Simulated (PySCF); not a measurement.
# trimethylsilane (C3H10Si): NMR shifts at several levels of theory

How much do the NMR shifts of trimethylsilane (C3H10Si) (`C[SiH](C)C`) depend on the level of theory, and what does each level cost?

The runs use PySCF 2.14.0, with density-fitted response routines of our own; the level of theory stands in each step. All values are computed, except where a source is named. Atoms are numbered from 0 throughout.

## 1. Starting geometry

14 atoms, charge 0, multiplicity 1; geometry from: GFN2-xTB. The atoms were then displaced at random by about 0.01 Å, so the start is not that level's minimum.

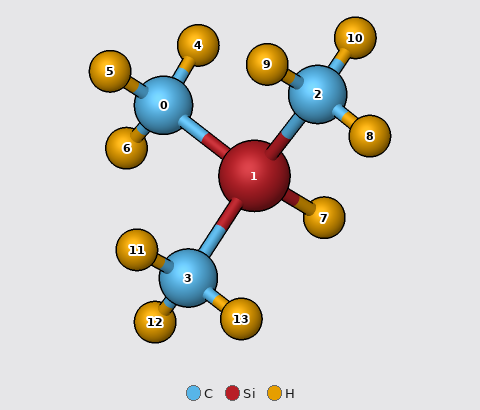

As it starts; carbon blue, silicon red, hydrogen amber, atoms numbered; sticks join atoms by distance.

## 2. Geometry optimisation at PBE0-D3(BJ)/def2-SVP

The job: settings as JSON, then the geometry in Å.

```
{"job": {"xc": "PBE0", "basis": "def2-SVP", "d3": "d3bj", "grid": 1, "shake": 0.01, "kind": "geom"}, "charge": 0, "multiplicity": 1}
C      0.199130     1.691710    -0.507460
Si    -0.127270     0.120120     0.484870
C     -1.576590    -0.858850    -0.298010
C      1.488810    -0.938880     0.476190
H     -0.706670     2.343360    -0.529220
H      0.429010     1.504750    -1.547980
H      1.003410     2.296140    -0.089980
H     -0.449500     0.483910     1.872480
H     -1.753530    -1.765880     0.281820
H     -1.342870    -1.137780    -1.307170
H     -2.482980    -0.278810    -0.286380
H      1.751160    -1.219990    -0.522810
H      2.263530    -0.399680     0.914800
H      1.297190    -1.855200     1.051120
```

On the command line:

```
> OMP_NUM_THREADS=1 python probes_run.py task.json out
```

The driver reads the jobs from task.json and runs them one after another.

What it wrote:

```text
step   0  E = -409.40781076  max force = 0.057395
step   1  E = -409.41349775  max force = 0.011690
step   2  E = -409.41430651  max force = 0.002669
step   3  E = -409.41448619  max force = 0.002444
step   4  E = -409.41454306  max force = 0.001516
step   5  E = -409.41457138  max force = 0.000485
step   6  E = -409.41458800  max force = 0.000798
step   7  E = -409.41460935  max force = 0.001274
step   8  E = -409.41462746  max force = 0.000983
step   9  E = -409.41463865  max force = 0.000466
step  10  E = -409.41464213  max force = 0.000155
optimisation converged
```

Wall time 73 s (1 thread of Arm Neoverse N1, shared host); peak memory 0.47 GiB.

Step by step:

```
step  energy from step 0 (eV)  largest force component (eV/Å)
   0                   0.0000                          2.9514
   1                  -0.1548                          0.6011
   2                  -0.1768                          0.1372
   3                  -0.1816                          0.1257
   4                  -0.1832                          0.0780
   5                  -0.1840                          0.0249
   6                  -0.1844                          0.0410
   7                  -0.1850                          0.0655
   8                  -0.1855                          0.0505
   9                  -0.1858                          0.0240
  10                  -0.1859                          0.0080
```

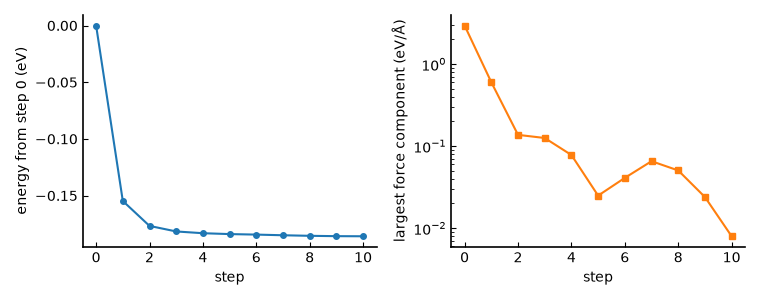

Energy and force, step by step.

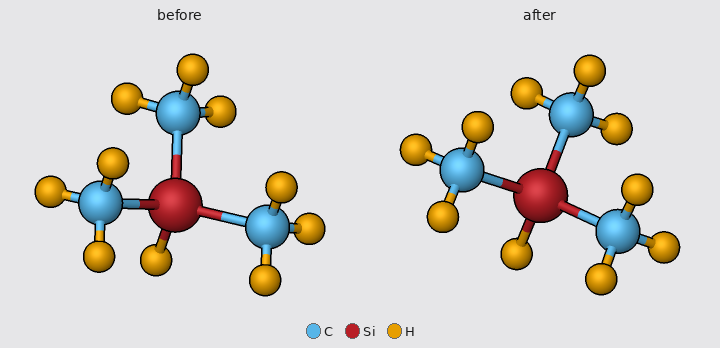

Before and after, at one scale.

Distances of close pairs at the start and the end, largest changes first:

```
  bond  before (Å)  after (Å)  change (Å)
C3–H12       1.041      1.101      +0.060
Si1–C3       1.932      1.882      -0.050
Si1–C2       1.916      1.882      -0.034
C3–H11       1.070      1.102      +0.032
Si1–H7       1.470      1.501      +0.031
 C2–H9       1.073      1.102      +0.029
C2–H10       1.076      1.101      +0.025
 C0–H5       1.082      1.102      +0.020
```

The final coordinates are the input of the step that follows.

```
                         at the end point                value
  point group (found at 0.08 Å tolerance)                  C3v
rotational constants (GHz, main isotopes)  5.282, 5.272, 3.122
                        dipole moment (D)                 0.60
```

## 3. Shielding tensors: PBE0/pcSseg-2

The job: settings as JSON, then the geometry in Å.

```
{"job": {"kind": "nmr", "xc": "PBE0", "basis": "pcSseg-2", "pop": false}, "charge": 0, "multiplicity": 1}
C     -0.332812     1.679341    -0.505968
Si    -0.081272     0.093360     0.475861
C     -1.301058    -1.221871    -0.094221
C      1.685675    -0.523332     0.272723
H     -1.355248     2.068891    -0.381198
H     -0.166661     1.503919    -1.581130
H      0.368952     2.463194    -0.180268
H     -0.328256     0.381441     1.928504
H     -1.178818    -2.155432     0.476908
H     -1.153852    -1.456204    -1.160856
H     -2.340255    -0.880923     0.035479
H      1.903530    -0.743637    -0.784804
H      2.412767     0.228492     0.617388
H      1.854319    -1.445296     0.851154
```

With the program's defaults for keys left out, this is: GIAO PBE0/pcSseg-2 NMR shielding, non-relativistic, gas phase.

What it wrote:

```text
coarse grid: 11088 points
cycle   1  E = -409.5762223258  dE = -9.687e-02  |g| = 5.133e-01  |ddm| = 2.341e+00
cycle   2  E = -409.5587220836  dE =  1.750e-02  |g| = 5.667e-01  |ddm| = 6.651e-01
cycle   3  E = -409.6423299561  dE = -8.361e-02  |g| = 2.432e-02  |ddm| = 3.672e-01
cycle   4  E = -409.6424679318  dE = -1.380e-04  |g| = 1.012e-02  |ddm| = 3.352e-02
cycle   5  E = -409.6424934137  dE = -2.548e-05  |g| = 1.080e-03  |ddm| = 9.671e-03
cycle   6  E = -409.6424937758  dE = -3.621e-07  |g| = 2.865e-04  |ddm| = 1.431e-03
final grid: 99272 points
cycle   7  E = -409.6470078176  dE = -7.674e-05  |g| = 7.195e-03  |ddm| = 3.194e-02
cycle   8  E = -409.6470040092  dE =  3.808e-06  |g| = 8.161e-03  |ddm| = 8.694e-03
cycle   9  E = -409.6470206947  dE = -1.669e-05  |g| = 2.361e-04  |ddm| = 4.844e-03
cycle  10  E = -409.6470207037  dE = -9.077e-09  |g| = 1.049e-04  |ddm| = 2.989e-04
cycle  11  E = -409.6470207068  dE = -3.063e-09  |g| = 2.611e-05  |ddm| = 1.186e-04
cycle  12  E = -409.6470207069  dE = -1.189e-10  |g| = 2.596e-06  |ddm| = 2.015e-05
converged SCF energy = -409.6470207069

GIAO shielding tensors (ppm)
atom      isotropic    diamagn.    paramagn.     s11        s22        s33       span
  0 C      186.191     246.474     -60.283    182.711    185.821    190.043      7.332
  1 Si     357.753     879.014    -521.262    328.029    372.538    372.691     44.661
  2 C      186.200     246.467     -60.267    182.753    185.814    190.033      7.280
  3 C      186.206     246.463     -60.257    182.683    185.891    190.044      7.361
  4 H       31.100      30.241       0.859     26.855     28.464     37.982     11.127
  5 H       31.301      31.280       0.021     27.705     29.099     37.101      9.396
  6 H       31.106      30.257       0.849     26.848     28.499     37.970     11.122
  7 H       26.901      30.080      -3.179     24.606     24.620     31.476      6.869
  8 H       31.103      30.241       0.862     26.851     28.474     37.984     11.133
  9 H       31.301      31.271       0.030     27.701     29.096     37.106      9.405
 10 H       31.102      30.246       0.856     26.854     28.487     37.966     11.112
 11 H       31.299      31.271       0.028     27.696     29.098     37.101      9.405
 12 H       31.103      30.246       0.857     26.853     28.477     37.980     11.126
 13 H       31.101      30.240       0.861     26.846     28.481     37.975     11.129
```

Wall time 66 s (1 thread of Arm Neoverse N1, shared host); peak memory 1.1 GiB.

The references, computed at this level on geometries of the same kind, shield at (ppm): 1H TMS 31.25, 13C TMS 184.1, 29Si TMS 341.3. Their shielding less the atom's gives the shift. The references are single molecules in the gas phase. Atoms listed in one row are averaged.

```
                        atoms                               environment  σ (ppm)  δ (ppm)
                   C0, C2, C3                methyl carbon bonded to Si    186.2     -2.1
                           H7       hydrogen on a silicon bonded to 3 C    26.90     4.34
H4, H5, H6, H8, H9 and 4 more  hydrogen on a methyl carbon bonded to Si    31.17     0.08
                          Si1                  silicon bonded to 3 C, H    357.8    -16.5
```

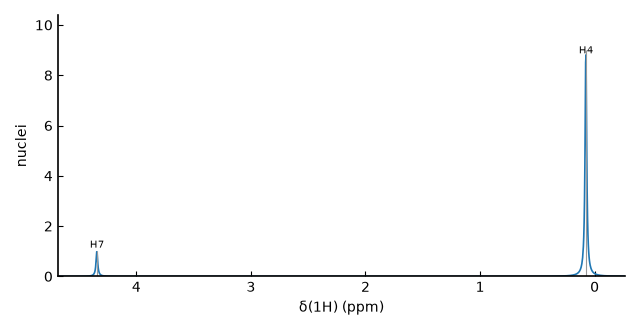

1H lines at the computed shifts, without couplings. Lines are broadened to a width of 0.02 ppm (Lorentzian).

## 4. Nuclear shieldings: mPW1PW91/pcSseg-2

The job, as its differences from that of step 3:

```diff
@@ -1,2 +1,2 @@
-{"job": {"kind": "nmr", "xc": "PBE0", "basis": "pcSseg-2", "pop": false}, "charge": 0, "multiplicity": 1}
+{"job": {"kind": "nmr", "xc": "mPW1PW91", "basis": "pcSseg-2", "pop": false}, "charge": 0, "multiplicity": 1}
 C     -0.332812     1.679341    -0.505968
```

With the program's defaults for keys left out, this is: GIAO mPW1PW91/pcSseg-2 NMR shielding, non-relativistic, gas phase.

What it wrote:

```text
coarse grid: 11088 points
cycle   1  E = -409.8401629883  dE = -9.810e-02  |g| = 5.161e-01  |ddm| = 2.337e+00
cycle   2  E = -409.8235869293  dE =  1.658e-02  |g| = 5.662e-01  |ddm| = 6.699e-01
cycle   3  E = -409.9070150931  dE = -8.343e-02  |g| = 2.399e-02  |ddm| = 3.709e-01
cycle   4  E = -409.9071511467  dE = -1.361e-04  |g| = 1.051e-02  |ddm| = 3.403e-02
cycle   5  E = -409.9071790046  dE = -2.786e-05  |g| = 1.029e-03  |ddm| = 9.927e-03
cycle   6  E = -409.9071793388  dE = -3.342e-07  |g| = 3.000e-04  |ddm| = 1.425e-03
final grid: 99272 points
cycle   7  E = -409.9112983069  dE = -7.273e-05  |g| = 5.611e-03  |ddm| = 3.010e-02
cycle   8  E = -409.9112962074  dE =  2.100e-06  |g| = 6.316e-03  |ddm| = 6.899e-03
cycle   9  E = -409.9113061301  dE = -9.923e-06  |g| = 1.717e-04  |ddm| = 3.731e-03
cycle  10  E = -409.9113061351  dE = -4.942e-09  |g| = 1.069e-04  |ddm| = 2.730e-04
cycle  11  E = -409.9113061384  dE = -3.308e-09  |g| = 1.676e-05  |ddm| = 1.105e-04
cycle  12  E = -409.9113061384  dE = -3.774e-11  |g| = 2.301e-06  |ddm| = 1.268e-05
converged SCF energy = -409.9113061384

GIAO shielding tensors (ppm)
atom      isotropic    diamagn.    paramagn.     s11        s22        s33       span
  0 C      185.520     246.551     -61.031    182.128    185.228    189.205      7.077
  1 Si     356.214     879.213    -522.999    326.578    370.955    371.108     44.530
  2 C      185.528     246.545     -61.017    182.169    185.220    189.195      7.026
  3 C      185.534     246.542     -61.008    182.101    185.295    189.206      7.105
  4 H       31.150      30.236       0.914     26.932     28.533     37.985     11.054
  5 H       31.343      31.288       0.055     27.763     29.155     37.112      9.349
  6 H       31.155      30.252       0.903     26.924     28.569     37.973     11.049
  7 H       26.983      30.184      -3.202     24.694     24.708     31.545      6.851
  8 H       31.153      30.236       0.917     26.928     28.544     37.987     11.059
  9 H       31.343      31.278       0.064     27.759     29.152     37.117      9.357
 10 H       31.152      30.242       0.911     26.931     28.557     37.970     11.039
 11 H       31.340      31.278       0.062     27.755     29.154     37.112      9.357
 12 H       31.153      30.242       0.911     26.930     28.546     37.983     11.053
 13 H       31.151      30.236       0.915     26.923     28.551     37.978     11.055
```

Wall time 66 s (1 thread of Arm Neoverse N1, shared host); peak memory 1.1 GiB.

In short: δ C0 -2.0, Si1 -16.2, H7 4.31, H4 0.08 ppm (means over like atoms).

## 5. Shielding tensors: WP04/pcSseg-2

The job, as its differences from that of step 4:

```diff
@@ -1,2 +1,2 @@
-{"job": {"kind": "nmr", "xc": "mPW1PW91", "basis": "pcSseg-2", "pop": false}, "charge": 0, "multiplicity": 1}
+{"job": {"kind": "nmr", "xc": "WP04", "basis": "pcSseg-2", "pop": false}, "charge": 0, "multiplicity": 1}
 C     -0.332812     1.679341    -0.505968
```

Level: GIAO WP04/pcSseg-2 NMR shielding, non-relativistic, gas phase.

What it wrote:

```text
coarse grid: 11088 points
cycle   1  E = -416.3911812472  dE = -1.247e-01  |g| = 8.062e-01  |ddm| = 2.342e+00
cycle   2  E = -416.2914029693  dE =  9.978e-02  |g| = 9.760e-01  |ddm| = 1.071e+00
cycle   3  E = -416.5513783499  dE = -2.600e-01  |g| = 5.363e-02  |ddm| = 6.585e-01
cycle   4  E = -416.5520464227  dE = -6.681e-04  |g| = 1.706e-02  |ddm| = 6.245e-02
cycle   5  E = -416.5521276304  dE = -8.121e-05  |g| = 4.441e-03  |ddm| = 1.908e-02
cycle   6  E = -416.5521311987  dE = -3.568e-06  |g| = 5.552e-04  |ddm| = 3.664e-03
final grid: 99272 points
cycle   7  E = -416.5620021110  dE = -1.278e-04  |g| = 8.177e-03  |ddm| = 4.358e-02
cycle   8  E = -416.5619917288  dE =  1.038e-05  |g| = 1.025e-02  |ddm| = 1.022e-02
cycle   9  E = -416.5620182519  dE = -2.652e-05  |g| = 3.881e-04  |ddm| = 6.097e-03
cycle  10  E = -416.5620182749  dE = -2.301e-08  |g| = 1.408e-04  |ddm| = 3.737e-04
cycle  11  E = -416.5620182789  dE = -3.924e-09  |g| = 2.935e-05  |ddm| = 1.483e-04
cycle  12  E = -416.5620182791  dE = -2.360e-10  |g| = 3.916e-06  |ddm| = 2.801e-05
converged SCF energy = -416.5620182791

GIAO shielding tensors (ppm)
atom      isotropic    diamagn.    paramagn.     s11        s22        s33       span
  0 C      173.714     245.893     -72.179    170.685    173.457    177.000      6.315
  1 Si     343.586     881.489    -537.903    313.920    358.350    358.488     44.568
  2 C      173.717     245.895     -72.178    170.721    173.437    176.993      6.272
  3 C      173.719     245.894     -72.175    170.660    173.498    177.000      6.340
  4 H       31.484      30.623       0.861     27.653     29.104     37.694     10.041
  5 H       31.645      31.918      -0.273     28.398     29.632     36.906      8.508
  6 H       31.489      30.641       0.848     27.646     29.137     37.684     10.038
  7 H       27.911      31.027      -3.116     25.703     25.716     32.313      6.610
  8 H       31.486      30.623       0.863     27.650     29.114     37.695     10.046
  9 H       31.645      31.907      -0.263     28.395     29.630     36.910      8.515
 10 H       31.487      30.629       0.858     27.653     29.127     37.681     10.028
 11 H       31.643      31.907      -0.264     28.390     29.632     36.906      8.516
 12 H       31.486      30.629       0.857     27.651     29.116     37.691     10.040
 13 H       31.484      30.623       0.862     27.645     29.120     37.688     10.043
```

Run time: 66 s. Hardware: 1 thread of Arm Neoverse N1, shared host; peak memory 1.1 GiB.

Key values: δ C0 -1.6, Si1 -15.6, H7 3.70, H4 0.07 ppm (means over like atoms).

## 6. Nuclear shieldings: B97-2/pcSseg-2

The job, as its differences from that of step 5:

```diff
@@ -1,2 +1,2 @@
-{"job": {"kind": "nmr", "xc": "WP04", "basis": "pcSseg-2", "pop": false}, "charge": 0, "multiplicity": 1}
+{"job": {"kind": "nmr", "xc": "B97-2", "basis": "pcSseg-2", "pop": false}, "charge": 0, "multiplicity": 1}
 C     -0.332812     1.679341    -0.505968
```

Method: GIAO B97-2/pcSseg-2 NMR shielding, non-relativistic, gas phase.

What it wrote:

```text
coarse grid: 11088 points
cycle   1  E = -409.8236915866  dE = -1.138e-01  |g| = 5.209e-01  |ddm| = 2.353e+00
cycle   2  E = -409.8012540044  dE =  2.244e-02  |g| = 5.899e-01  |ddm| = 6.952e-01
cycle   3  E = -409.8934202434  dE = -9.217e-02  |g| = 2.483e-02  |ddm| = 3.914e-01
cycle   4  E = -409.8935712575  dE = -1.510e-04  |g| = 1.174e-02  |ddm| = 3.716e-02
cycle   5  E = -409.8936077509  dE = -3.649e-05  |g| = 1.059e-03  |ddm| = 1.114e-02
cycle   6  E = -409.8936081078  dE = -3.569e-07  |g| = 3.221e-04  |ddm| = 1.546e-03
final grid: 99272 points
cycle   7  E = -409.8956259900  dE = -8.779e-05  |g| = 3.770e-03  |ddm| = 3.370e-02
cycle   8  E = -409.8956260504  dE = -6.040e-08  |g| = 2.773e-03  |ddm| = 3.357e-03
cycle   9  E = -409.8956277100  dE = -1.660e-06  |g| = 7.546e-04  |ddm| = 2.008e-03
cycle  10  E = -409.8956278443  dE = -1.344e-07  |g| = 7.033e-05  |ddm| = 4.835e-04
cycle  11  E = -409.8956278452  dE = -8.667e-10  |g| = 2.708e-05  |ddm| = 7.673e-05
converged SCF energy = -409.8956278452

GIAO shielding tensors (ppm)
atom      isotropic    diamagn.    paramagn.     s11        s22        s33       span
  0 C      185.344     246.553     -61.210    182.062    185.031    188.939      6.876
  1 Si     363.476     879.637    -516.161    334.252    378.013    378.163     43.911
  2 C      185.351     246.548     -61.197    182.103    185.021    188.929      6.826
  3 C      185.358     246.545     -61.188    182.037    185.096    188.940      6.903
  4 H       31.213      30.300       0.913     27.050     28.629     37.960     10.911
  5 H       31.411      31.456      -0.044     27.886     29.246     37.102      9.216
  6 H       31.218      30.317       0.902     27.042     28.664     37.948     10.906
  7 H       27.110      30.424      -3.315     24.837     24.851     31.642      6.805
  8 H       31.216      30.299       0.916     27.046     28.639     37.962     10.916
  9 H       31.411      31.446      -0.035     27.882     29.243     37.107      9.225
 10 H       31.215      30.306       0.910     27.049     28.652     37.945     10.896
 11 H       31.409      31.446      -0.037     27.878     29.245     37.103      9.225
 12 H       31.216      30.305       0.911     27.048     28.642     37.958     10.910
 13 H       31.214      30.300       0.914     27.041     28.647     37.954     10.912
```

It took 63 s on 1 thread of Arm Neoverse N1, shared host; peak memory 1.3 GiB.

In short: δ C0 -1.9, Si1 -15.9, H7 4.25, H4 0.08 ppm (means over like atoms).

## 7. Shielding tensors: BHandHLYP/pcSseg-2

The job, as its differences from that of step 6:

```diff
@@ -1,2 +1,2 @@
-{"job": {"kind": "nmr", "xc": "B97-2", "basis": "pcSseg-2", "pop": false}, "charge": 0, "multiplicity": 1}
+{"job": {"kind": "nmr", "xc": "BHandHLYP", "basis": "pcSseg-2", "pop": false}, "charge": 0, "multiplicity": 1}
 C     -0.332812     1.679341    -0.505968
```

Level: GIAO BHandHLYP/pcSseg-2 NMR shielding, non-relativistic, gas phase.

What it wrote:

```text
coarse grid: 11088 points
cycle   1  E = -409.7968090330  dE = -4.766e-02  |g| = 3.854e-01  |ddm| = 2.306e+00
cycle   2  E = -409.8146084311  dE = -1.780e-02  |g| = 2.886e-01  |ddm| = 4.281e-01
cycle   3  E = -409.8353251972  dE = -2.072e-02  |g| = 2.710e-02  |ddm| = 1.802e-01
cycle   4  E = -409.8355466212  dE = -2.214e-04  |g| = 6.372e-03  |ddm| = 3.189e-02
cycle   5  E = -409.8355551494  dE = -8.528e-06  |g| = 7.709e-04  |ddm| = 5.614e-03
final grid: 99272 points
cycle   6  E = -409.8416259118  dE = -3.202e-05  |g| = 2.876e-03  |ddm| = 2.223e-02
cycle   7  E = -409.8416265627  dE = -6.508e-07  |g| = 2.293e-03  |ddm| = 3.386e-03
cycle   8  E = -409.8416278846  dE = -1.322e-06  |g| = 1.342e-04  |ddm| = 1.477e-03
cycle   9  E = -409.8416278892  dE = -4.584e-09  |g| = 4.586e-05  |ddm| = 1.755e-04
cycle  10  E = -409.8416278895  dE = -3.497e-10  |g| = 6.139e-06  |ddm| = 4.057e-05
converged SCF energy = -409.8416278895

GIAO shielding tensors (ppm)
atom      isotropic    diamagn.    paramagn.     s11        s22        s33       span
  0 C      186.062     244.621     -58.559    182.776    185.821    189.590      6.814
  1 Si     361.663     877.041    -515.379    332.581    376.126    376.280     43.699
  2 C      186.070     244.609     -58.540    182.817    185.812    189.579      6.762
  3 C      186.078     244.607     -58.530    182.751    185.892    189.589      6.838
  4 H       31.302      30.465       0.837     27.102     28.670     38.134     11.031
  5 H       31.497      31.455       0.042     27.932     29.282     37.277      9.345
  6 H       31.308      30.480       0.828     27.096     28.706     38.122     11.026
  7 H       27.323      29.994      -2.671     24.996     25.009     31.964      6.968
  8 H       31.305      30.464       0.841     27.099     28.681     38.135     11.037
  9 H       31.496      31.446       0.050     27.928     29.279     37.282      9.353
 10 H       31.305      30.470       0.835     27.102     28.694     38.118     11.016
 11 H       31.494      31.447       0.048     27.924     29.281     37.277      9.353
 12 H       31.305      30.469       0.836     27.101     28.683     38.131     11.030
 13 H       31.303      30.463       0.840     27.095     28.688     38.127     11.032
```

It took 60 s on 1 thread of Arm Neoverse N1, shared host; peak memory 1.2 GiB.

This run: δ C0 -1.8, Si1 -15.9, H7 4.13, H4 0.08 ppm (means over like atoms).

(Continued in part 2 of 2.)
